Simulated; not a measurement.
# Run report: BH2O (charge −1), geometry relaxation

BH2O, charge −1, computed with B3LYP/def2-SVP, RKS.

The geometry comes from this level: PBE0-D4/def2-TZVP. Figures and captions count atoms from 1; the log counts them from 0 in places.

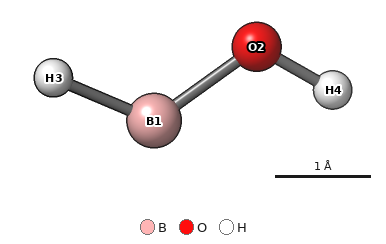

The structure as given in the input (ball-and-stick view, seen at a tilt; atoms are numbered from 1 in the order of the input). Bond lengths as drawn: B–H 1.20 Å, B–O 1.33 Å and H–O 0.96 Å.

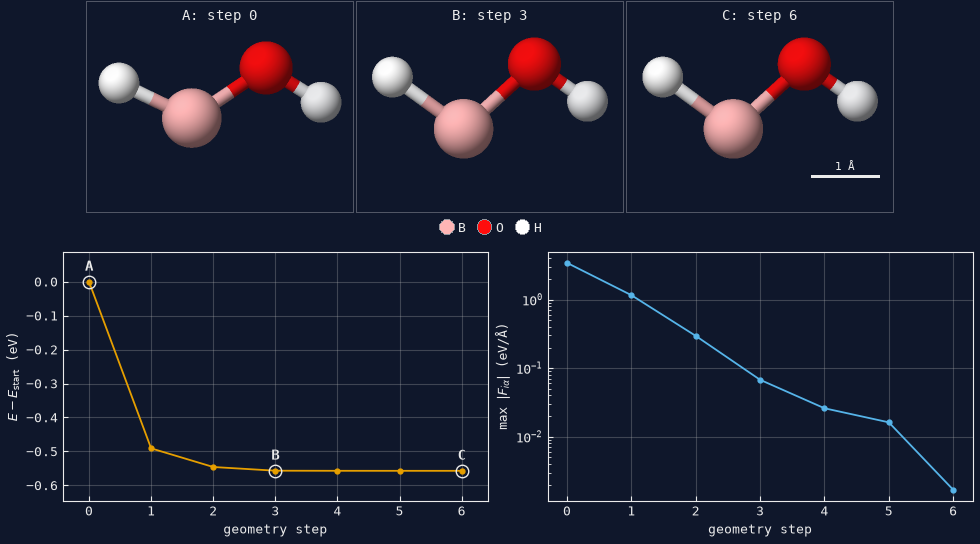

Frames of the relaxation (ball-and-stick view, seen at a tilt) above the curves, on which the letters mark them (the first geometry is step 0 here and step 1 in the log).

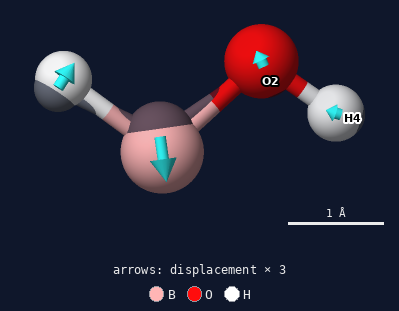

Start (faint) and end (solid) with the displacements as teal arrows, magnified 3 times (ball-and-stick view, seen at a tilt). The two geometries are laid on each other by the best rigid fit. The largest move after the best rigid fit is that of B1, 0.16 Å. By element the largest moves are B 0.16 Å, H 0.11 Å, O 0.06 Å. Among the contacts that change: B1–H3 1.201 → 1.298 Å, B1–O2 1.333 → 1.427 Å. Among the angles that change: O2–B1–H3 121.0° → 102.0°, B1–O2–H4 114.6° → 103.4°. After 6 geometry steps the energy has fallen by 0.557 eV. The largest force component goes from 3.4 to 0.0017 eV/Å. (Atoms are counted from 1 in the order of the input.)

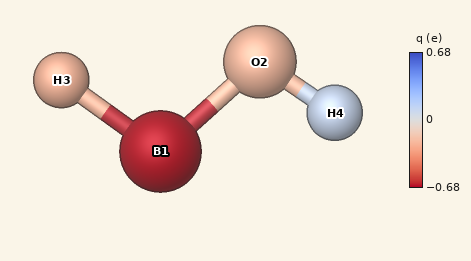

Mulliken charges, as the colour of each atom (ball-and-stick view, seen on its broad side; atoms are numbered from 1 in the order of the input). By element: B −0.65, O −0.23 and H −0.24 to +0.11 e.

These pictures come from the run below.

Input file
```yaml
crystal:
  periodic: [false, false, false]
  atoms:
    - symbol: B
      position_ang: [-0.006100, -0.485500, 0.388300]
    - symbol: O
      position_ang: [0.119700, 0.544500, -0.448600]
    - symbol: H
      position_ang: [-1.064200, -1.032400, 0.540300]
    - symbol: H
      position_ang: [1.006100, 0.913200, -0.500300]
basis:
  gaussian:
    orbitals: def2-SVP
total_charge: -1
magnetization:
  spin_polarized: false
hamiltonian:
  xc: {name: B3LYP}
relax: {}
```

Launched with:
```bash
dft run in.yaml --threads 1 --pin off --max-ram 3480MiB --events-out events.jsonl --progress --plain --runs-dir runs
```

The program's output
```
The last accepted step is kept in runs//last_step.txt (removed where the run ends without a failure and the disk answers)
Functional definition: B3LYP
  name "B3LYP"
  parameter a0 = 0.2
  parameter ax = 0.72
  parameter ac = 0.81
  exchange = (1 - a0 - ax)*slater_x + ax*b88_x + a0*exact_x
  correlation = (1 - ac)*vwn_rpa_c + ac*lyp_c
414 factors; integrals over basis functions are off by at most 3.5e-4 eV
mean field evaluation 1: about -2748.5311 eV, gradient 3.3e1 eV
mean field evaluation 2: about -2731.5010 eV, gradient 7.4e1 eV
mean field evaluation 4: about -2751.4678 eV, gradient 4.7e0 eV
mean field evaluation 8: about -2751.5152 eV, gradient 3.8e-2 eV
mean field -2751.51525198 eV, -101.1163204663 hartree, gradient 3.6e-5 eV, S^2 0.000000; 0 other end points of the search recorded, 0 dependent functions left out
the calculation of the forces begins
reference -2751.51542482 eV, -101.1163268182 hartree; 8, 8 occupied and 30, 30 virtual orbitals, 414 factors
relax step   1: F+E_penalty+E_count = -2751.51525198 eV  Δ(F+E_penalty+E_count) = +0.000e0 eV  max|allowed force component| = 3.444e0 eV/Å  Δτ_max = 0.0000 Å  (23 SCF iters, accepted)
these checks for a lower state are left out or cut short: starts, cluster_reference, orbital_swaps, neighbouring_geometries, increment
414 factors; integrals over basis functions are off by at most 5.3e-4 eV
mean field evaluation 16: about -2752.0084 eV, gradient 1.7e-1 eV
mean field -2752.00623557 eV, -101.1343637804 hartree, gradient 1.2e-5 eV, S^2 0.000000; 0 other end points of the search recorded, 0 dependent functions left out
the calculation of the forces begins
reference -2752.00641716 eV, -101.1343704537 hartree; 8, 8 occupied and 30, 30 virtual orbitals, 414 factors
relax step   2: F+E_penalty+E_count = -2752.00623557 eV  Δ(F+E_penalty+E_count) = -4.910e-1 eV  max|allowed force component| = 1.163e0 eV/Å  Δτ_max = 0.1404 Å  (26 SCF iters, accepted)
these checks for a lower state are left out or cut short: starts, cluster_reference, orbital_swaps, neighbouring_geometries, increment
414 factors; integrals over basis functions are off by at most 6.1e-4 eV
mean field -2752.06115189 eV, -101.1363819180 hartree, gradient 1.5e-5 eV, S^2 0.000000; 0 other end points of the search recorded, 0 dependent functions left out
the calculation of the forces begins
reference -2752.06133377 eV, -101.1363886017 hartree; 8, 8 occupied and 30, 30 virtual orbitals, 414 factors
relax step   3: F+E_penalty+E_count = -2752.06115189 eV  Δ(F+E_penalty+E_count) = -5.492e-2 eV  max|allowed force component| = 2.962e-1 eV/Å  Δτ_max = 0.0355 Å  (25 SCF iters, accepted)
these checks for a lower state are left out or cut short: starts, cluster_reference, orbital_swaps, neighbouring_geometries, increment
414 factors; integrals over basis functions are off by at most 6.1e-4 eV
mean field evaluation 32: about -2752.0721 eV, gradient 4.1e-5 eV
mean field -2752.07207603 eV, -101.1367833726 hartree, gradient 1.4e-5 eV, S^2 0.000000; 0 other end points of the search recorded, 0 dependent functions left out
the calculation of the forces begins
reference -2752.07225608 eV, -101.1367899893 hartree; 8, 8 occupied and 30, 30 virtual orbitals, 414 factors
relax step   4: F+E_penalty+E_count = -2752.07207603 eV  Δ(F+E_penalty+E_count) = -1.092e-2 eV  max|allowed force component| = 6.767e-2 eV/Å  Δτ_max = 0.0368 Å  (26 SCF iters, accepted)
these checks for a lower state are left out or cut short: starts, cluster_reference, orbital_swaps, neighbouring_geometries, increment
414 factors; integrals over basis functions are off by at most 6.0e-4 eV
mean field -2752.07237582 eV, -101.1367943897 hartree, gradient 1.5e-5 eV, S^2 0.000000; 0 other end points of the search recorded, 0 dependent functions left out
the calculation of the forces begins
reference -2752.07255606 eV, -101.1368010135 hartree; 8, 8 occupied and 30, 30 virtual orbitals, 414 factors
relax step   5: F+E_penalty+E_count = -2752.07237582 eV  Δ(F+E_penalty+E_count) = -2.998e-4 eV  max|allowed force component| = 2.601e-2 eV/Å  Δτ_max = 0.0042 Å  (21 SCF iters, accepted)
these checks for a lower state are left out or cut short: starts, cluster_reference, orbital_swaps, neighbouring_geometries, increment
414 factors; integrals over basis functions are off by at most 6.0e-4 eV
mean field -2752.07244671 eV, -101.1367969950 hartree, gradient 1.4e-5 eV, S^2 0.000000; 0 other end points of the search recorded, 0 dependent functions left out
the calculation of the forces begins
reference -2752.07262698 eV, -101.1368036195 hartree; 8, 8 occupied and 30, 30 virtual orbitals, 414 factors
relax step   6: F+E_penalty+E_count = -2752.07244671 eV  Δ(F+E_penalty+E_count) = -7.089e-5 eV  max|allowed force component| = 1.620e-2 eV/Å  Δτ_max = 0.0032 Å  (20 SCF iters, accepted)
these checks for a lower state are left out or cut short: starts, cluster_reference, orbital_swaps, neighbouring_geometries, increment
414 factors; integrals over basis functions are off by at most 6.0e-4 eV
mean field -2752.07245384 eV, -101.1367972571 hartree, gradient 4.3e-5 eV, S^2 0.000000; 0 other end points of the search recorded, 0 dependent functions left out
the calculation of the forces begins
reference -2752.07263409 eV, -101.1368038811 hartree; 8, 8 occupied and 30, 30 virtual orbitals, 414 factors
relax step   7: F+E_penalty+E_count = -2752.07245384 eV  Δ(F+E_penalty+E_count) = -7.132e-6 eV  max|allowed force component| = 1.683e-3 eV/Å  Δτ_max = 0.0007 Å  (17 SCF iters, accepted)
414 factors; integrals over basis functions are off by at most 6.0e-4 eV
mean field evaluation 64: about -2752.0725 eV, gradient 4.7e-4 eV
mean field -2752.07245384 eV, -101.1367972571 hartree, gradient 4.3e-5 eV, S^2 0.000000; 1 other end points of the search recorded, 0 dependent functions left out
the calculation of the forces begins
reference -2752.07263409 eV, -101.1368038811 hartree; 8, 8 occupied and 30, 30 virtual orbitals, 414 factors
Total energy: -2752.07263409 eV, -101.1368038811 hartree
Atom 0 at     0.128888    -0.529541     0.465609 Å, force     0.000887     0.000959    -0.000671 eV/Å
Atom 1 at     0.060669     0.546972    -0.468296 Å, force    -0.001683    -0.001627     0.000716 eV/Å
Atom 2 at    -1.095060    -0.960355     0.470074 Å, force    -0.000473     0.000233    -0.000218 eV/Å
Atom 3 at     0.961002     0.882723    -0.487686 Å, force     0.001269     0.000434     0.000172 eV/Å
Dipole moment:    -0.018816     0.828230    -0.708597 e Å
```

Trajectory as extended XYZ (Å, eV, eV/Å), 7 frames, from step=1 to step=7
```
4
Properties=species:S:1:pos:R:3:forces:R:3 step=1 energy=-2751.51525
B    -0.0061   -0.4855    0.3883    3.4436  -2.3023   2.9687
O     0.1197    0.5445   -0.4486   -1.2393   2.6801  -2.6400
H    -1.0642   -1.0324    0.5403   -1.9152   0.2840  -0.8055
H     1.0061    0.9132   -0.5003   -0.2890  -0.6619   0.4769
4
Properties=species:S:1:pos:R:3:forces:R:3 step=2 energy=-2752.00624
B     0.1042   -0.5330    0.4610    0.8856  -0.9099   1.0336
O     0.0887    0.5157   -0.4335   -0.7530   1.1093  -1.1627
H    -1.0918   -0.9547    0.4664   -0.4533  -0.0253  -0.1126
H     0.9543    0.9118   -0.5142    0.3208  -0.1742   0.2418
4
Properties=species:S:1:pos:R:3:forces:R:3 step=3 energy=-2752.06115
B     0.1313   -0.5457    0.4801    0.0808  -0.0702   0.0816
O     0.0740    0.5255   -0.4455   -0.2084   0.2741  -0.2962
H    -1.1023   -0.9472    0.4565   -0.0012  -0.0718   0.0623
H     0.9524    0.9072   -0.5114    0.1288  -0.1321   0.1523
4
Properties=species:S:1:pos:R:3:forces:R:3 step=4 energy=-2752.07208
B     0.1300   -0.5273    0.4622   -0.0431  -0.0677   0.0532
O     0.0618    0.5471   -0.4706   -0.0258   0.0278  -0.0195
H    -1.0983   -0.9632    0.4734    0.0618   0.0369  -0.0217
H     0.9620    0.8832   -0.4853    0.0071   0.0030  -0.0120
4
Properties=species:S:1:pos:R:3:forces:R:3 step=5 energy=-2752.07238
B     0.1289   -0.5286    0.4660   -0.0119  -0.0199   0.0066
O     0.0611    0.5480   -0.4670    0.0106   0.0086  -0.0138
H    -1.0966   -0.9625    0.4701    0.0260   0.0212  -0.0034
H     0.9622    0.8828   -0.4894   -0.0248  -0.0099   0.0105
4
Properties=species:S:1:pos:R:3:forces:R:3 step=6 energy=-2752.07245
B     0.1294   -0.5299    0.4656   -0.0079  -0.0005  -0.0001
O     0.0605    0.5463   -0.4684    0.0162   0.0097  -0.0010
H    -1.0951   -0.9597    0.4699    0.0025  -0.0046   0.0028
H     0.9608    0.8831   -0.4875   -0.0108  -0.0046  -0.0017
4
Properties=species:S:1:pos:R:3:forces:R:3 step=7 energy=-2752.07245
B     0.1289   -0.5295    0.4656    0.0009   0.0010  -0.0007
O     0.0607    0.5470   -0.4683   -0.0017  -0.0016   0.0007
H    -1.0951   -0.9604    0.4701   -0.0005   0.0002  -0.0002
H     0.9610    0.8827   -0.4877    0.0013   0.0004   0.0002
```

Summary

- outcome: converged
- total energy: −101.136804 hartree
- basis functions: 38
- largest force: 0.002 eV/Å
- SCF solution under orbital rotations: stable
- hardware: 1 thread of Arm Neoverse V1, 112 GiB of memory available, shared host
- wall time: 5.1 s
- peak memory: 0.093 GiB
